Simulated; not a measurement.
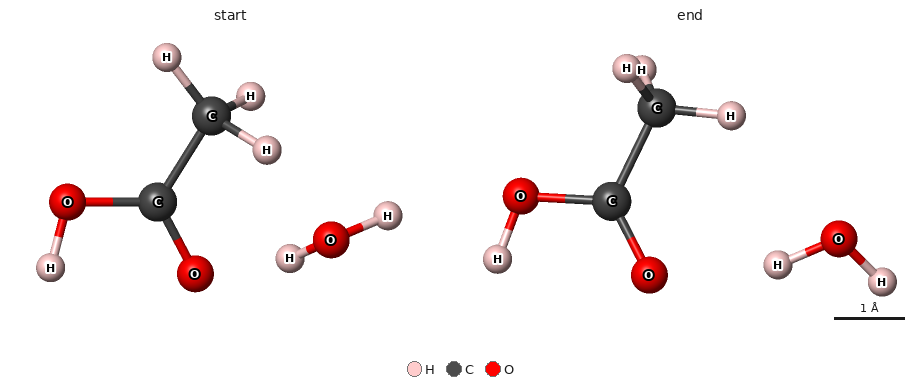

The structure of C2H6O3 (started from a transition state, displaced along its imaginary mode) before (left) and after (right) a relaxation, at one scale.

Style: ball-and-stick. Shown face on.

All numbers below come from RKS PBE0-D4/def2-TZVP. Settings: force threshold 0.005 eV/Å; at most 200 steps.

**Describe what moved and what it gained.**

The atom that moves furthest after the best rigid fit is an H atom (1.08 Å). Largest moves by element: H 1.08 Å, O 0.69 Å, C 0.26 Å. Some distances before and after: H–O 0.849 → 0.970 Å, C–H 1.107 → 1.088 Å, C–O 1.323 → 1.339 Å, H–O 0.969 → 0.959 Å. Among the angles between lasting bonds that change: H–C–H 127.7° → 110.0°, H–C–C 95.8° → 110.0°, H–C–H 100.3° → 110.9°. Among other motions, groups turn about C–C by about 65°. Over 24 accepted moves (29 points after the start) the energy falls by 157.6 kJ/mol. The largest force component goes from 8.9 to 0.0044 eV/Å. The line search rejected the trial steps at points 7, 9, 15, 19, 28 of the run, counted from 0. The run took 80 s on 4 threads of Intel Xeon Platinum 8259CL @ 2.50GHz (shared host).
